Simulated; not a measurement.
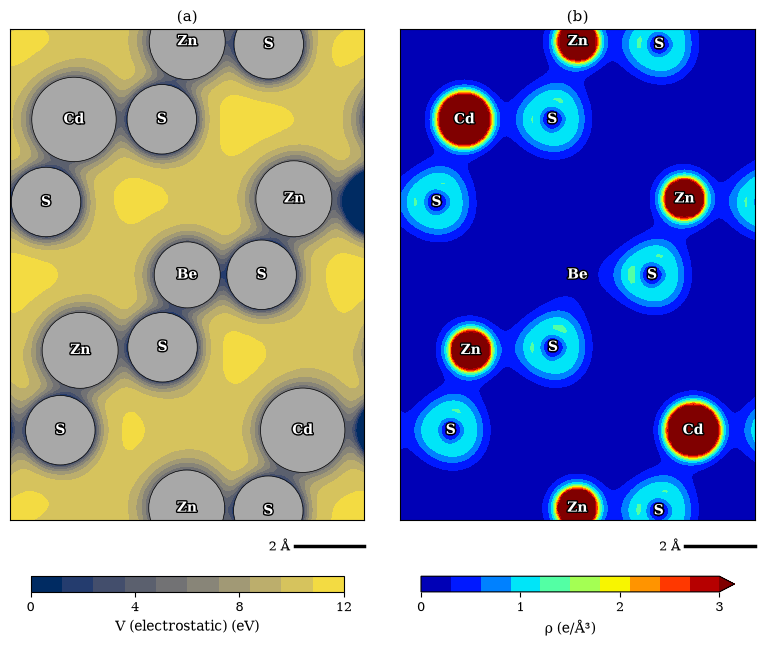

The picture shows: BeZn9Cd2S12. (a) electrostatic potential energy of an electron; (b) valence pseudo-density on the (110) plane of the standardised cell. Grey discs cover the atomic cores in the potential map.

Space group Cm (the run itself found P1); a generated structure, not necessarily the stable one.

Method: DFT PBE, scalar-relativistic, plane waves, PAW.

Core electrons are frozen (PAW), and the valence fields are smoothed inside the atomic spheres.

Interpret the plot.

Answer.
- The plane passes through Be, S, Zn and Cd nuclei.
- Be–S (2.14 Å): the density is about 0.63 e/Å³ at the midpoint.
- Zn–S (2.34 Å): the density is about 0.49 e/Å³ at the midpoint.
- Cd–S (2.50 Å): ρ is about 0.44 e/Å³ halfway.
- Be–S (2.20 Å): the density is about 0.57 e/Å³ at the midpoint.
- The density dies away to nearly zero in the voids.
- Outside the cores the potential energy rises away from the atoms and is highest about 2.2 Å from the nearest atoms; its zero is arbitrary.

The PBE single point behind this (24 atoms in its input) took 94 s of wall time on 4 threads of Arm Neoverse V1, with a peak memory of 2.3 GiB. The command was `dft run input.yaml --threads 4 --pin off --max-ram 9216MiB --backend cpu --events-out ev --progress --plain --runs-dir out`. The host was shared, and the program was a development build.
